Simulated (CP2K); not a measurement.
# Tetramethylsilane: C 1s absorption

Tetramethylsilane (C₄H₁₂Si) as a free molecule: its C 1s excitations, computed by linear-response time-dependent DFT in CP2K (PBE with 45 % exact exchange, aug-pc-1 basis) at a relaxed geometry; the core level is corrected by the GW2X method. Each line is drawn as a Gaussian of 0.6 eV full width. The dashed line marks the ionisation threshold.

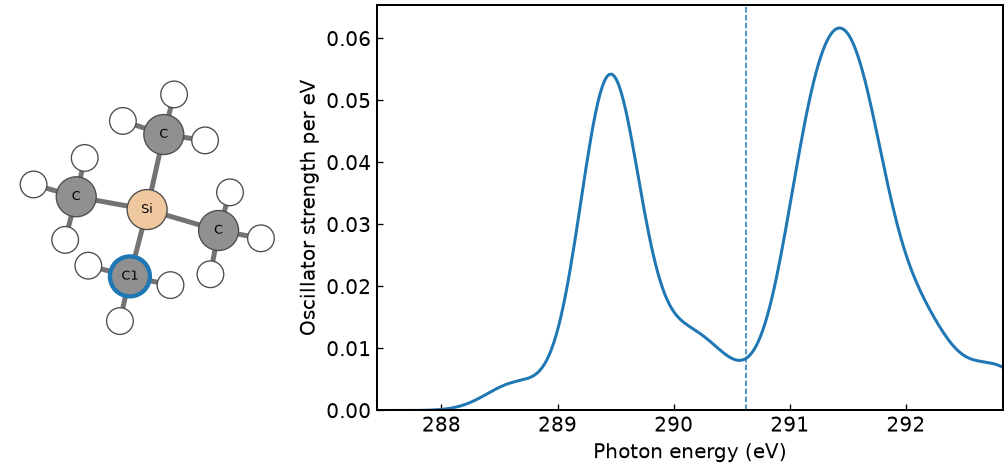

The first maximum lies at 289.5 eV, 1.2 eV below the threshold at 290.6 eV. C1 stands for four atoms with the same bonds; the curves are for one atom. Against measured spectra such C 1s lines come out up to 2.5 eV too high, by how much varies from molecule to molecule. Vibrations aren't included. Lines above the threshold stand for a continuum and depend on the basis set.

The run (CP2K, core-level spectrum, PBEh(45%), all-electron, C4H12Si, 17 atoms, basis aug-pc-1) took 29 s on 4 threads of Intel Xeon 6975P-C (Granite Rapids), shared host.
